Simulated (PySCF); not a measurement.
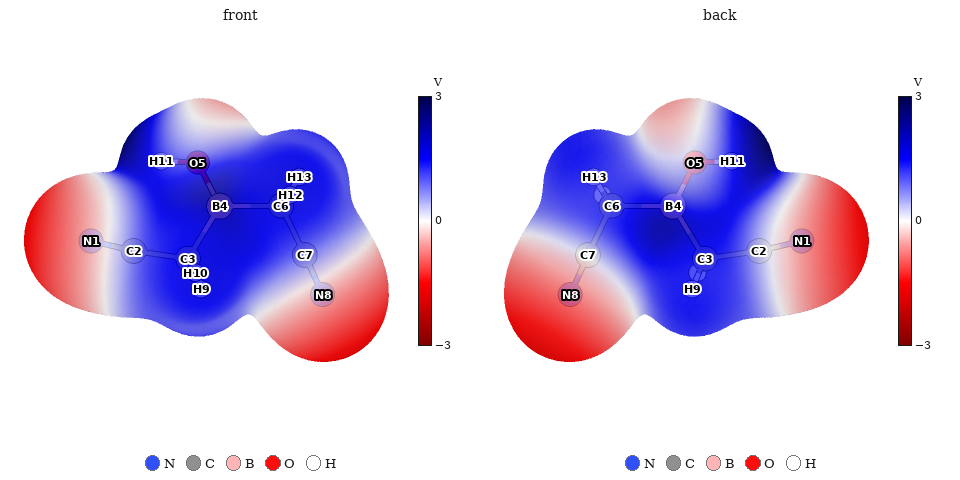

Figure 1: C$_{4}$H$_{5}$BN$_{2}$O. The electrostatic potential painted on the density surface at 0.002 e/bohr³, seen from the front and from behind; the colour scale runs from red (negative) to blue (positive).

Geometry: GFN2-xTB.

These are results of PBE0/pcSseg-1, SCF density, gas phase, non-relativistic in PySCF, not measurements.

```yaml
atoms:
  - { symbol: N, position_ang: [-2.2365, -1.9955, 1.2693] }
  - { symbol: C, position_ang: [-2.1567, -1.3634, 0.3176] }
  - { symbol: C, position_ang: [-2.0094, -0.4769, -0.7982] }
  - { symbol: B, position_ang: [-1.4416, 0.9598, -0.3297] }
  - { symbol: O, position_ang: [-1.1933, 1.2779, 0.9297] }
  - { symbol: C, position_ang: [-1.1393, 2.0811, -1.4391] }
  - { symbol: C, position_ang: [-1.9975, 1.9907, -2.5859] }
  - { symbol: N, position_ang: [-2.6956, 1.8971, -3.4872] }
  - { symbol: H, position_ang: [-2.9796, -0.3542, -1.2880] }
  - { symbol: H, position_ang: [-1.3462, -0.9390, -1.5342] }
  - { symbol: H, position_ang: [-1.3454, 0.6248, 1.6178] }
  - { symbol: H, position_ang: [-0.1068, 1.9746, -1.7862] }
  - { symbol: H, position_ang: [-1.2320, 3.0811, -1.0102] }
```

Describe the electrostatic potential map.

Answer. The most negative region (about −1.7 V) lies over N8, the most positive (about +2.7 V) over H11. N8 is a likely acceptor of a hydrogen bond.

The PBE0/pcSseg-1 NMR shielding run behind this (13 atoms in its input) took 80 s (wall time) on one thread of Intel Xeon at 2.5 GHz, with a peak memory of 0.73 GiB. The host was shared, so the time is rough.
